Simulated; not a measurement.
# Ni(100): electron bands by spin

Ni(100) as a slab 18 Å thick, a = 2.489 Å in the plane. A PBE calculation by the program (a plane-wave cutoff of 420 eV and 16 × 16 × 1 k-points). The cell of 11 atoms carries a moment of 7.12 μB. Zero is the Fermi level, the same for both spins.

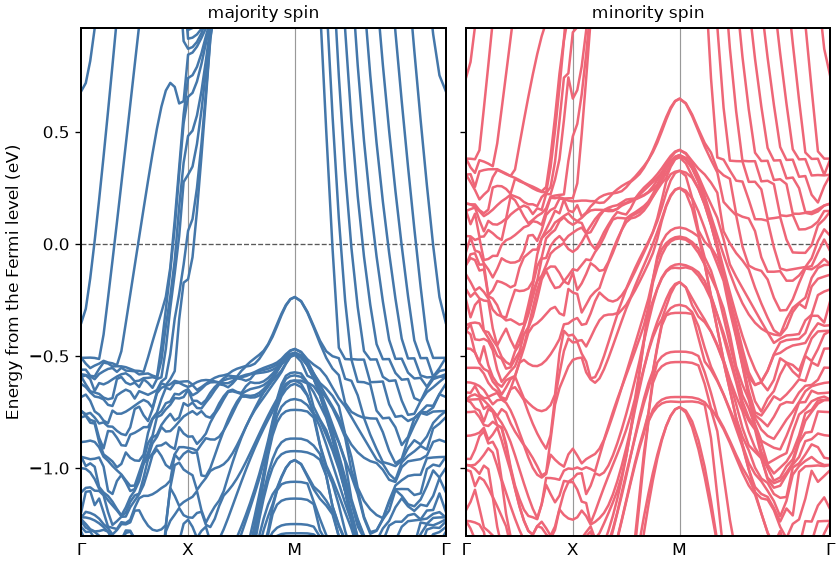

Nine majority bands cross the Fermi level. 18 minority bands cross the Fermi level. The bands are those of this one magnetic state; whether another order of the moments lies lower isn't tested here.

Run time: 3.4 min on 4 threads of Intel Xeon 6975P-C (Granite Rapids), shared host (SCF, bands and DOS (altered settings), PBE, spin-polarised, Ni, 11 atoms, k-mesh 16×16×1, cutoff 420 eV).
